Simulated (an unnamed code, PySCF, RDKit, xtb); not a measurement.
# Which structure has the formula SnSiH2SF?

Task: start from the formula SnSiH2SF (odd number of electrons), draw up candidate structures, narrow them down in stages, and characterise the one that lies lowest at 400 K.

Plan: many cheap relaxations first (GFN2-xTB), then density-functional screening, relaxation at PBE0-D3(BJ)/def2-SVP, vibrations and a final energy. The numbers are computed, not measured.

6 further runs of the same task are left out: 2 that didn't finish, 4 set aside as unsound or not needed.

## (1) Drawing up candidates

A program enumerates the bonding patterns with one Lewis structure each (two rings at most, one unusual centre or charged pair), with their diastereomers. O–O, O–halogen and N–halogen bonds and N–N–N chains are not drawn. That gives 58 candidates.

c027 F[Si](=S)[SnH2]; c036 F[SiH2][Sn]=[S]; c052 F[S@@]1=[Si][SnH2]1; c054 F[Si][SnH2][S]; c061 F[Si]1[S][SnH2]1; c076 F[S](=[SiH2])#[Sn]; c100 [F][Sn@@H]1[Si]=[SH]1; c121 F[S@@]1=[Sn][SiH2]1; c131 [F][Sn](=[SiH])[SH]; c132 [F][Sn]=[S]=[SiH2]; c154 F[Si@H]([S])[SnH]; c171 [F][Sn][SiH2][S]; c225 F/[SiH]=[Sn]/[SH]; c266 F[SH+][SiH-]#[Sn]; c267 F[Si]#[Sn][SH2]; c290 F[SiH][SnH]=[S]; c308 F[S](#[Si])=[SnH2]; c310 F[S@@H]1[Si]=[SnH]1; c339 F[SH+][SnH-]#[Si]; c350 F[S@@H]1[SiH]=[Sn]1; c367 F[Si-]([SH2+])#[Sn]; c369 F[SH]=[Sn]=[SiH]; c383 FS[SiH]=[SnH]; c408 F[S][Sn]=[SiH2]; c414 [F][Sn]=[SH]#[SiH]; c426 [F][Sn]1[SiH]=[SH]1; c441 [F][Sn]([SiH2])=[S]; c447 F[S@@]1=[SiH][SnH]1; c451 [F][Sn]#[Si][SH2]; c468 [F]/[SnH]=[Si]\S; c518 [F][SnH][S]#[SiH]; c524 [F][Sn]1[SiH2][S]1; c530 [F][SnH][SiH]=S; c533 [F][Sn-](#[Si])[SH2+]; c550 F[Si@@H]1[SH]=[Sn]1; c557 [F][SnH2][S]#[Si]; c624 F[SiH]=[SH]#[Sn]; c654 [F]/[SnH]=[Si]/S; c668 F[SiH]=[S]=[SnH]; c674 F[SiH2][S]#[Sn]; and 18 more.

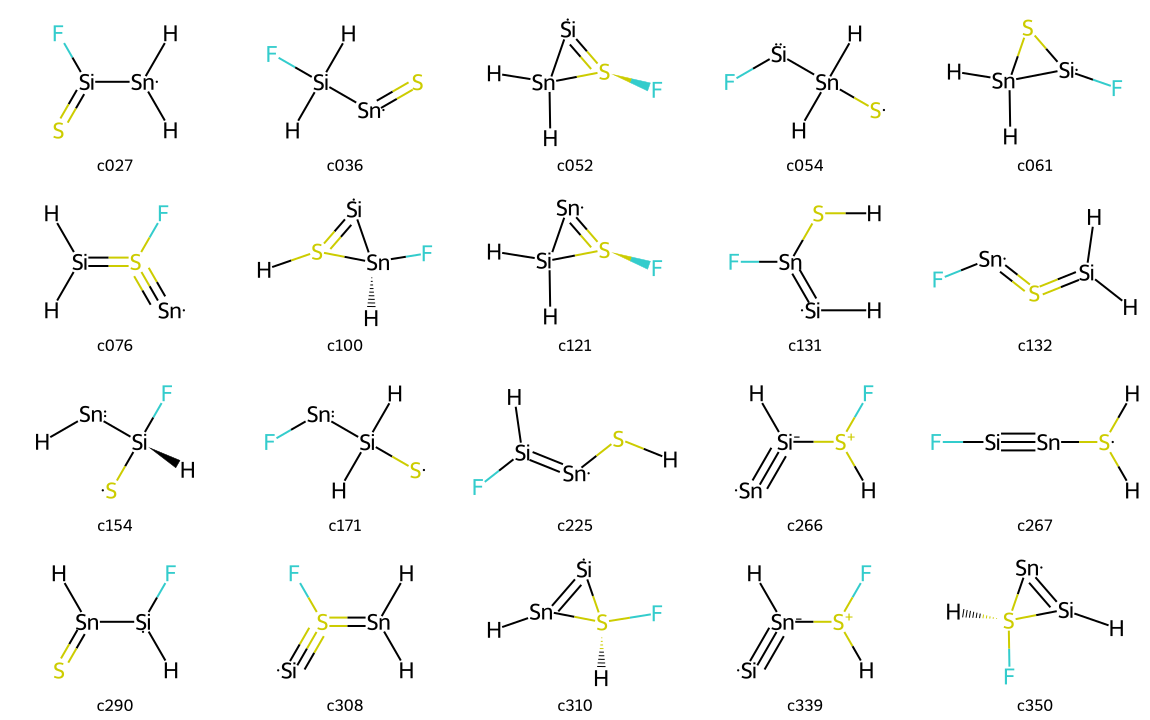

Structural formulas of the candidates (the first 20).

Candidates are built by distance geometry, with a force field where one applies, in up to four conformers (letters a to d). 9 starts with atoms placed at random are added, to find patterns that the rules miss.

## (2) Search with GFN2-xTB

All 68 starts are relaxed the same way. One of them, c369a (enumerated, embedded by distance geometry and UFF), in full:

start.xyz reads:

```xyz
6
c369a
F     -0.130896     0.494423    -0.772531
S     -0.621527    -1.023843    -0.253435
Si     0.981524    -3.822866    -3.323510
Sn     0.119749    -2.378625    -1.725327
H     -2.016858    -1.001476    -0.500411
H      1.169754    -3.346300    -4.719962
```

Started as:

```
$ xtb start.xyz --gfn 2 --opt --uhf 1
```

Standard output, cut to the lines that bear on the results:

```text
* xtb version 6.7.1
[...]
          :  # basis functions                  36          :
[...]
          :  # electrons                        23          :
[...]
          :  Hamiltonian                  GFN2-xTB          :
[...]
          :  net charge                          0          :
          :  unpaired electrons                  1          :
[...]
   *** convergence criteria satisfied after 21 iterations ***
[...]
   *** GEOMETRY OPTIMIZATION CONVERGED AFTER 79 ITERATIONS ***
[...]
   *** convergence criteria satisfied after 3 iterations ***
[...]
         ::                     SUMMARY                     ::
         :::::::::::::::::::::::::::::::::::::::::::::::::::::
         :: total energy             -12.925980611549 Eh    ::
         :: gradient norm              0.000396352194 Eh/a0 ::
         :: HOMO-LUMO gap              1.474972870052 eV    ::
         ::.................................................::
         :: SCC energy               -12.960674972309 Eh    ::
         :: -> isotropic ES            0.028673189641 Eh    ::
         :: -> anisotropic ES          0.000148010780 Eh    ::
         :: -> anisotropic XC         -0.000980453074 Eh    ::
         :: -> dispersion             -0.004802108738 Eh    ::
         :: repulsion energy           0.034694360761 Eh    ::
         :: add. restraining           0.000000000000 Eh    ::
         :: total charge              -0.000000000000 e     ::
         :::::::::::::::::::::::::::::::::::::::::::::::::::::
[...]
        12        1.0000           -0.3071353              -8.3576 (HOMO)
        13                         -0.2529310              -6.8826 (LUMO)
[...]
          | TOTAL ENERGY              -12.925980611549 Eh   |
          | GRADIENT NORM               0.000396352194 Eh/α |
          | HOMO-LUMO GAP               1.474972870052 eV   |
           -------------------------------------------------
[...]
```

## (3) The minima found

66 of the 68 relaxations converged; 18 ended on a minimum already found. 48 distinct structures remain, the lowest 22 here:

| label | start | SMILES after | spin | energy (kcal/mol) | note |
| --- | --- | --- | --- | --- | --- |
| c036a | drawn and random | F[SiH2][Sn]=[S] | doublet | 0.0 |  |
| c674a | drawn | [F][SiH2][S][Sn] ‡ | doublet | 0.1 |  |
| c225a | drawn | [F][SiH][Sn][SH] ‡ | doublet | 3.3 |  |
| c524a | drawn | [F][Sn]1[SiH2][S]1 | doublet | 4.8 |  |
| c132a | drawn | [F][Sn][S][SiH2] ‡ | doublet | 5.0 |  |
| c447a | drawn | [F][Sn][S][SiH2] ‡ | doublet | 5.2 | bonds changed |
| c154a | drawn | F[Si@@H]1[S][SnH]1 | doublet | 5.8 | bonds changed |
| c982a | drawn | [F][SiH][Sn][SH] ‡ | doublet | 6.6 |  |
| c823 | random | F[SiH][Sn][SH] | doublet | 6.9 |  |
| c290a | drawn | [F][SiH][S][SnH] ‡ | doublet | 7.7 | bonds changed |
| c668a | drawn | [F][SiH][S][SnH] ‡ | doublet | 8.8 |  |
| c052a | drawn | [F][SiH][S][SnH] ‡ | doublet | 11.5 | bonds changed |
| c518a | drawn | [F][SiH][S][SnH] ‡ | doublet | 11.5 | bonds changed |
| c898a | drawn | [F][Si]1[SH][SnH]1 ‡ | doublet | 14.9 | bonds changed |
| c852a | drawn | F[Si](S)=[SnH] | doublet | 16.0 |  |
| c550a | drawn | [F][SiH]1[SH][Sn]1 ‡ | doublet | 16.0 |  |
| c855a | drawn | F[Si](S)=[SnH] | doublet | 16.1 | bonds changed |
| c624a | drawn | [F][Si]1[SH][SnH]1 ‡ | doublet | 17.7 | bonds changed |
| c926a | drawn | [F][Si][SnH][SH] ‡ | doublet | 17.7 |  |
| c131a | drawn | [F][Sn]1[SiH][SH]1 ‡ | doublet | 18.8 | bonds changed |
| c950a | drawn | [F][Sn][SiH][SH] ‡ | doublet | 19.3 |  |
| c530a | drawn and random | [F][Sn][SiH][S].[H] | doublet | 19.4 | loosely bound |

‡ marks the bonded skeleton alone, with all bonds drawn single: no Lewis structure was assigned that passes a check against the bond lengths.

GFN2-xTB has no spin polarisation, so it can't rank spin states and is rough for open shells.

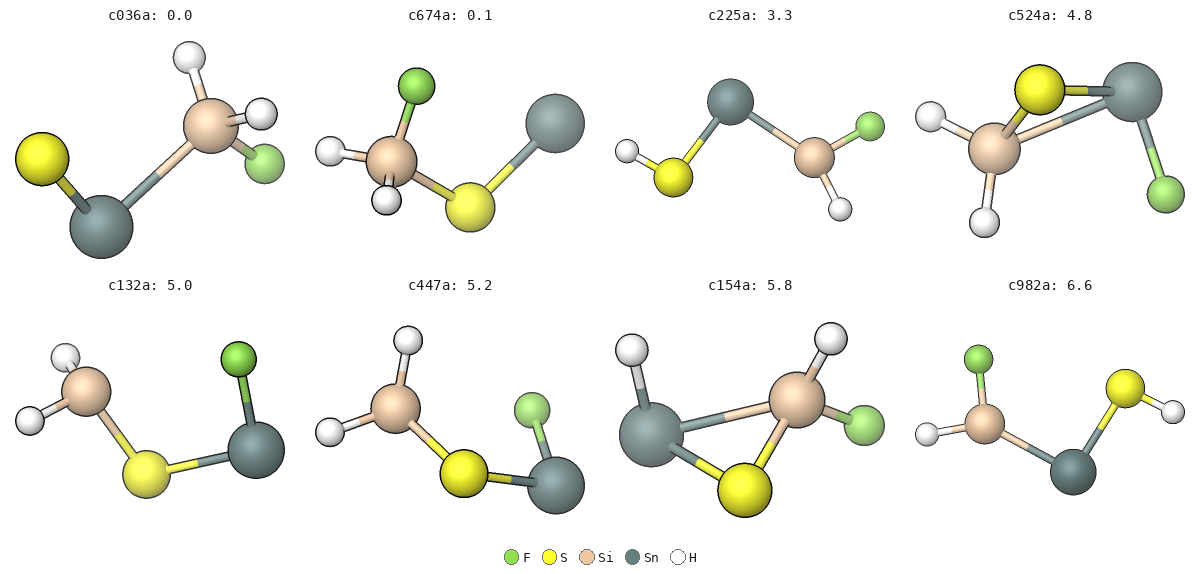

The 8 lowest minima that did not fall apart, with their GFN2-xTB energies in kcal/mol.

## (4) Screening with a density functional

A choice of the minima (the low ones first, few conformers of a pattern, up to a cap) and the lowest that fell apart get a single point at r2SCAN-D4/def2-SVP on the tight-binding geometry, and one at HF/STO-3G for comparison. Within 25 kcal/mol but not screened, among others: c052a, c518a, c926a, c131a, c950a, c530a, c266a, c175, c968a, c350a and 5 more. The first, c036a:

input.yaml reads:

```yaml
crystal:
  periodic: [false, false, false]
  atoms:
    - {symbol: F, position_ang: [-2.179222, -1.749472, -0.237840]}
    - {symbol: S, position_ang: [-1.340074, -0.861181, 4.681303]}
    - {symbol: Si, position_ang: [-1.231723, -1.585125, 1.066236]}
    - {symbol: Sn, position_ang: [-2.953572, -0.917657, 3.067745]}
    - {symbol: H, position_ang: [-0.610185, -2.903437, 1.157104]}
    - {symbol: H, position_ang: [-0.305195, -0.538574, 0.642934]}
basis:
  gaussian:
    orbitals: def2-SVP
hamiltonian:
  xc: {name: r2SCAN}
  dispersion: d4
scf:
  lower_state_search: "off"
magnetization:
  spin_polarized: true
  initial_magnetization: 1
```

Started as:

```
$ dft run input.yaml --threads 2 --pin off --max-ram 4350MiB --events-out events.jsonl --progress --plain --runs-dir runs
```

Standard output, cut to the lines that bear on the results:

```text
Warning: RAYON_NUM_THREADS=2 ignored (pool sized by the plan → 2); use --threads N
Functional definition: r2SCAN
  name "r2SCAN"
[...]
956 factors; their error is unknown
[...]
mean field -27286.81637534 eV, -1002.7720061254 hartree, gradient 3.8e-6 eV, S^2 0.760677; 0 other end points of the search recorded, 0 dependent functions left out
reference -27286.81638696 eV, -1002.7720065522 hartree; 32, 31 occupied and 54, 55 virtual orbitals, 956 factors
Total energy: -27286.85560481 eV, -1002.7734477818 hartree
Checks for a lower state left out: stability, starts, cluster_reference, orbital_swaps, neighbouring_geometries, increment
```

Wall time 3 s (2 threads of Arm Neoverse V1, shared host).

Relative energies in kcal/mol, each column from its lowest structure that stays in one piece:

| label | SMILES | spin | GFN2-xTB | HF/STO-3G | r2SCAN-D4/def2-SVP |
| --- | --- | --- | --- | --- | --- |
| c674a | [F][SiH2][S][Sn] ‡ | doublet | 0.1 | 0.0 | 0.0 |
| c550a | [F][SiH]1[SH][Sn]1 ‡ | doublet | 16.0 | 22.4 | 20.2 |
| c154a | F[Si@@H]1[S][SnH]1 | doublet | 5.8 | 35.8 | 23.4 |
| c036a | F[SiH2][Sn]=[S] | doublet | 0.0 | 7.3 | 25.2 |
| c524a | [F][Sn]1[SiH2][S]1 | doublet | 4.8 | 41.3 | 27.5 |
| c668a | [F][SiH][S][SnH] ‡ | doublet | 8.8 | 30.6 | 28.6 |
| c290a | [F][SiH][S][SnH] ‡ | doublet | 7.7 | 30.1 | 29.0 |
| c852a | F[Si](S)=[SnH] | doublet | 16.0 | 41.8 | 29.4 |
| c225a | [F][SiH][Sn][SH] ‡ | doublet | 3.3 | 34.6 | 29.9 |
| c447a | [F][Sn][S][SiH2] ‡ | doublet | 5.2 | 34.2 | 30.0 |
| c132a | [F][Sn][S][SiH2] ‡ | doublet | 5.0 | 34.5 | 30.6 |
| c823 | F[SiH][Sn][SH] | doublet | 6.9 | 38.6 | 30.7 |
| c982a | [F][SiH][Sn][SH] ‡ | doublet | 6.6 | 35.1 | 31.1 |
| c855a | F[Si](S)=[SnH] | doublet | 16.1 | 43.2 | 31.7 |
| c898a | [F][Si]1[SH][SnH]1 ‡ | doublet | 14.9 | 27.8 | 31.9 |
| c624a | [F][Si]1[SH][SnH]1 ‡ | doublet | 17.7 | 32.3 | 34.6 |
| c631 | F.[Si]1[S][SnH]1 | doublet | 53.6 | 99.9 | 66.0 |

‡ marks the bonded skeleton alone, with all bonds drawn single: no Lewis structure was assigned that passes a check against the bond lengths.

Measured from c674a, GFN2-xTB misplaces c225a by 27 kcal/mol against r2SCAN-D4/def2-SVP, so minima dropped on its energies alone could hide the lowest isomer.

## (5) Refinement at PBE0-D3(BJ)/def2-SVP

3 candidates are relaxed at PBE0-D3(BJ)/def2-SVP (chosen among the lowest in one piece). The first, c674a:

input.yaml reads:

```yaml
crystal:
  periodic: [false, false, false]
  atoms:
    - symbol: F
      position_ang: [-1.442038, -3.870399, 1.358472]
    - symbol: S
      position_ang: [-1.731506, -0.832931, 1.138548]
    - symbol: Si
      position_ang: [-1.276911, -2.732157, 0.234279]
    - symbol: Sn
      position_ang: [-2.729058, -1.120136, 3.325912]
    - symbol: H
      position_ang: [-2.269712, -3.044550, -0.771540]
    - symbol: H
      position_ang: [0.120173, -2.735458, -0.138085]
basis:
  gaussian: {orbitals: def2-SVP}
magnetization: {spin_polarized: true, initial_magnetization: 1}
hamiltonian: {xc: {name: PBE0}, dispersion: d3bj}
relax: {f_tol: 0.003}
```

Started as:

```
$ dft run input.yaml --threads 2 --pin off --max-ram 4350MiB --events-out events.jsonl --progress --plain --runs-dir runs
```

Standard output, cut to the lines that bear on the results:

```text
Warning: RAYON_NUM_THREADS=2 ignored (pool sized by the plan → 2); use --threads N
[...]
Functional definition: PBE0
  name "PBE0"
[...]
967 factors; integrals over basis functions are off by at most 6.3e-4 eV
[...]
mean field -27278.70867503 eV, -1002.4740536344 hartree, gradient 1.2e-6 eV, S^2 0.754231; 2 other end points of the search recorded, 0 dependent functions left out
[...]
Atom 1 at    -1.247059    -0.827915     1.383143 Å, force    -0.000392     0.000814     0.000710 eV/Å
Atom 2 at    -1.236619    -2.698734     0.373716 Å, force    -0.000345    -0.000158    -0.000614 eV/Å
Atom 3 at    -3.205058    -1.207467     2.833089 Å, force     0.000314     0.000123    -0.000203 eV/Å
Atom 4 at    -2.498335    -2.939493    -0.377219 Å, force     0.000148    -0.000064     0.000006 eV/Å
Atom 5 at    -0.046729    -2.751746    -0.517871 Å, force     0.000396     0.000091    -0.000587 eV/Å
Dipole moment:    -0.391147     0.093251     0.059037 e Å
```

Wall time 74 s (2 threads of Arm Neoverse V1, shared host).

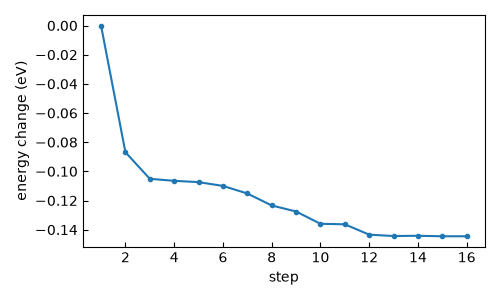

Energy along the run, all evaluated steps.

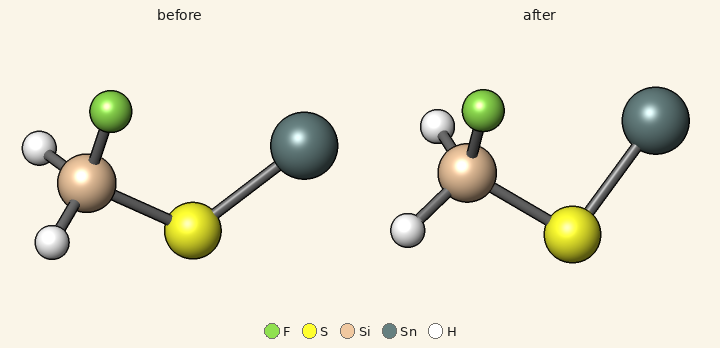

Before and after, at one scale.

After the run. Bond lengths: F1–Si3 1.629 Å, S2–Si3 2.126 Å, S2–Sn4 2.466 Å, Si3–H5 1.488 Å, Si3–H6 1.488 Å. Angles: F1–Si3–S2 109.9°, Si3–S2–Sn4 98.5°, F1–Si3–H5 106.7°, F1–Si3–H6 107.5°, S2–Si3–H5 112.2°, S2–Si3–H6 108.7°, H5–Si3–H6 111.7°.

## (6) After refinement

| label | spin | r2SCAN-D4/def2-SVP (kcal/mol) | PBE0-D3(BJ)/def2-SVP, relaxed (kcal/mol) | time | note |
| --- | --- | --- | --- | --- | --- |
| c674a | doublet | 0.0 | 0.0 | 74 s |  |
| c154a | doublet | 23.4 | 3.2 | 71 s | rearranged to [F][SiH2]1[S][Sn]1 ‡ |
| c550a | doublet | 20.2 | 16.8 | 44 s |  |

‡ marks the bonded skeleton alone, with all bonds drawn single: no Lewis structure was assigned that passes a check against the bond lengths.

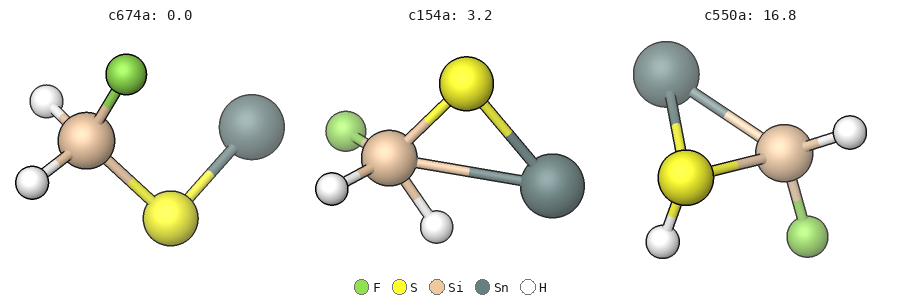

The relaxed structures, with energies at PBE0-D3(BJ)/def2-SVP in kcal/mol.

## (7) Are they minima? Harmonic frequencies

The lowest few in one piece go on as finalists. Harmonic vibrations at PBE0-D3(BJ)/def2-SVP test each finalist and give the zero-point energy and the thermal terms. The first, c674a:

input.yaml reads:

```yaml
basis:
  gaussian: {orbitals: def2-SVP}
crystal:
  periodic: [false, false, false]
  atoms:
    - {symbol: F, position_ang: [-1.095251, -3.910277, 1.452728]}
    - {symbol: S, position_ang: [-1.247059, -0.827915, 1.383143]}
    - {symbol: Si, position_ang: [-1.236619, -2.698734, 0.373716]}
    - {symbol: Sn, position_ang: [-3.205058, -1.207467, 2.833089]}
    - {symbol: H, position_ang: [-2.498335, -2.939493, -0.377219]}
    - {symbol: H, position_ang: [-0.046729, -2.751746, -0.517871]}
hamiltonian: {xc: pbe0, dispersion: d3bj}
magnetization: {spin_polarized: true, initial_magnetization: 1}
phonons: {}
scf: {lower_state_search: "off"}
```

Started as:

```
$ dft run input.yaml --threads 2 --pin off --max-ram 4350MiB --events-out events.jsonl --progress --plain --runs-dir runs
```

Standard output, cut to the lines that bear on the results:

```text
Warning: RAYON_NUM_THREADS=2 ignored (pool sized by the plan → 2); use --threads N
[... 2 set-up lines as earlier in the session ...]
[...]
968 factors; integrals over basis functions are off by at most 3.8e-4 eV
[...]
mean field -27278.84801019 eV, -1002.4791741072 hartree, gradient 6.6e-6 eV, S^2 0.754023; 0 other end points of the search recorded, 0 dependent functions left out
[...]
Atom 4 at    -2.498335    -2.939493    -0.377219 Å, force     0.000156    -0.000062     0.000029 eV/Å
Atom 5 at    -0.046729    -2.751746    -0.517871 Å, force     0.000364     0.000066    -0.000582 eV/Å
Dipole moment:    -0.391146     0.093250     0.059036 e Å
Vibrations: 36.06 87.25 240.93 325.54 527.58 604.49 731.19 862.17 911.95 947.72 2258.59 2267.69 cm⁻¹, zero-point energy 0.607594 eV
Checks for a lower state left out: stability, starts, cluster_reference, orbital_swaps, neighbouring_geometries, increment
```

It took 78 s on 2 threads of Arm Neoverse V1, shared host.

## (8) Thermal terms of the finalists

At 400 K and 1 atm, ideal gas, rigid rotor and harmonic oscillator:

| label | SMILES | spin | point group | lowest mode (cm⁻¹) | zero-point (kcal/mol) | G − E (kcal/mol) |
| --- | --- | --- | --- | --- | --- | --- |
| c674a | [F][SiH2][S][Sn] ‡ | doublet | C1 | 36 | 14.0 | -16.8 |
| c154a | [F][SiH2]1[S][Sn]1 ‡ | doublet | C1 | 82 | 13.8 | -16.0 |
| c550a | [F][SiH]1[SH][Sn]1 ‡ | doublet | C1 | 130 | 13.5 | -16.6 |

Chiral structures get −RT ln 2 for their mirror image.

‡ marks the bonded skeleton alone, with all bonds drawn single: no Lewis structure was assigned that passes a check against the bond lengths.

## (9) Energies at the top level

Single points at CCSD(T)/def2-SVP + MP2/def2-TZVPP - MP2/def2-SVP on the refined geometries decide the order.

c674a, CCSD(T)/def2-SVP:

input.yaml reads:

```yaml
crystal:
  periodic: [false, false, false]
  atoms:
    - {symbol: F, position_ang: [-1.095251, -3.910277, 1.452728]}
    - {symbol: S, position_ang: [-1.247059, -0.827915, 1.383143]}
    - {symbol: Si, position_ang: [-1.236619, -2.698734, 0.373716]}
    - {symbol: Sn, position_ang: [-3.205058, -1.207467, 2.833089]}
    - {symbol: H, position_ang: [-2.498335, -2.939493, -0.377219]}
    - {symbol: H, position_ang: [-0.046729, -2.751746, -0.517871]}
basis:
  gaussian:
    orbitals: def2-SVP
magnetization:
  spin_polarized: true
  initial_magnetization: 1
correlation:
  method: ccsd_t
  frozen_orbitals: {H: 0, F: 1, S: 5, Si: 5, Sn: 4}
scf:
  omitted_lower_state_checks: [cluster_reference]
```

Started as:

```
$ dft run input.yaml --threads 2 --pin off --max-ram 4350MiB --events-out events.jsonl --progress --plain --runs-dir runs
```

Standard output, cut to the lines that bear on the results:

```text
Warning: RAYON_NUM_THREADS=2 ignored (pool sized by the plan → 2); use --threads N
Functional definition: HF
  name "HF"
[...]
896 factors; integrals over basis functions are off by at most 1.2e-3 eV
[...]
mean field -27217.72050740 eV, -1000.2327798135 hartree, gradient 1.2e-6 eV, S^2 0.762681; 6 other end points of the search recorded, 0 dependent functions left out
15 core orbitals not correlated: weight in the atoms' cores, before any rotation towards them, 1.000 or more for the frozen orbitals, at most 0.000 for the correlated occupied ones
reference -27217.72050740 eV, -1000.2327798135 hartree; 17, 16 occupied and 54, 55 virtual orbitals, 896 factors
second order -13.00897373 eV of doubles, -0.00000000 eV of singles
cycle   1  -13.60103967 eV  change   -5.9e-1 eV  update   1.0e-1
[...]
cycle  15  -14.09557179 eV  change   -7.4e-6 eV  update   2.3e-5
perturbative correction -0.37582915 eV, -0.0138114664 hartree
Total energy: -27232.19190834 eV, -1000.7645939889 hartree
Checks for a lower state left out: cluster_reference
```

It took 20 s on 2 threads of Arm Neoverse V1, shared host; peak memory 0.55 GiB.

## (10) c674a at MP2/def2-TZVPP

Changes to input.yaml since step 9:

```diff
@@ -10,11 +10,4 @@
 basis:
-  gaussian:
-    orbitals: def2-SVP
-magnetization:
-  spin_polarized: true
-  initial_magnetization: 1
-correlation:
-  method: ccsd_t
-  frozen_orbitals: {H: 0, F: 1, S: 5, Si: 5, Sn: 4}
-scf:
-  omitted_lower_state_checks: [cluster_reference]
+  gaussian: {orbitals: def2-TZVPP}
+magnetization: {spin_polarized: true, initial_magnetization: 1}
+correlation: {method: mp2, frozen_orbitals: {H: 0, F: 1, S: 5, Si: 5, Sn: 4}}
```

Started as:

```
$ dft run input.yaml --threads 2 --pin off --max-ram 4350MiB --events-out events.jsonl --progress --plain --runs-dir runs
```

Standard output, cut to the lines that bear on the results:

```text
Warning: RAYON_NUM_THREADS=2 ignored (pool sized by the plan → 2); use --threads N
[... 2 set-up lines as earlier in the session ...]
[...]
1329 factors; integrals over basis functions are off by at most 5.8e-4 eV
[...]
mean field -27228.13771489 eV, -1000.6156051276 hartree, gradient 2.6e-6 eV, S^2 0.766051; 6 other end points of the search recorded, 0 dependent functions left out
15 core orbitals not correlated: weight in the atoms' cores, before any rotation towards them, 1.000 or more for the frozen orbitals, at most 0.000 for the correlated occupied ones
reference -27228.13771489 eV, -1000.6156051276 hartree; 17, 16 occupied and 161, 162 virtual orbitals, 1329 factors
second order -22.52034626 eV of doubles, -0.00000000 eV of singles
Total energy: -27250.65806115 eV, -1001.4432125877 hartree
```

It took 19 s on 2 threads of Arm Neoverse V1, shared host; peak memory 0.58 GiB.

[end of part 1 of 2]
